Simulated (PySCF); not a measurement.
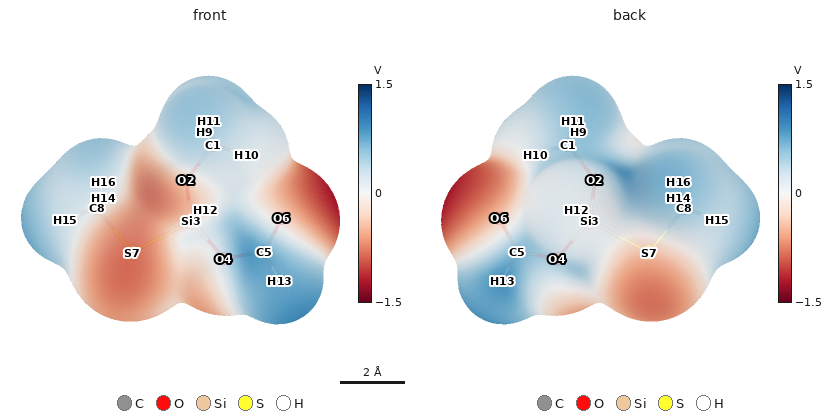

Figure. C3H8O3SSi. The electrostatic potential painted on the density surface at 0.001 e/bohr³, seen from the front and from behind; the colour scale runs from red (negative) to blue (positive).

Geometry: GFN2-xTB.

Theory: B3LYP/def2-SVPD, SCF density, gas phase in PySCF 2.14.0.

| atom | x (Å) | y (Å) | z (Å) |
| --- | --- | --- | --- |
| C | -0.0603 | 2.1148 | 0.0230 |
| O | -0.2360 | 0.7421 | 0.2990 |
| Si | 0.2733 | -0.5896 | -0.4378 |
| O | 1.8794 | -0.9605 | -0.1833 |
| C | 2.8567 | -0.1470 | -0.4798 |
| O | 2.7340 | 0.9365 | -0.9701 |
| S | -0.6740 | -2.1799 | 0.5752 |
| C | -2.4011 | -1.6078 | 0.4696 |
| H | -0.2250 | 2.6586 | 0.9528 |
| H | 0.9444 | 2.3086 | -0.3505 |
| H | -0.7916 | 2.4319 | -0.7221 |
| H | 0.0529 | -0.5868 | -1.8776 |
| H | 3.8327 | -0.5864 | -0.2135 |
| H | -2.7161 | -1.6010 | -0.5680 |
| H | -3.0021 | -2.3094 | 1.0368 |
| H | -2.4748 | -0.6152 | 0.8976 |

> Describe the electrostatic potential map.

The most negative region (about −1.2 V) lies over O6, the most positive (about +0.9 V) over Si3, C5 and H13. O6 is a likely acceptor of a hydrogen bond.

The TDDFT B3LYP/def2-SVPD run behind this (16 atoms in its input) needed 1.9 min of wall time on one thread of Arm Neoverse N1, with a peak memory of 0.96 GiB. The host was shared with other jobs, which can slow a run.
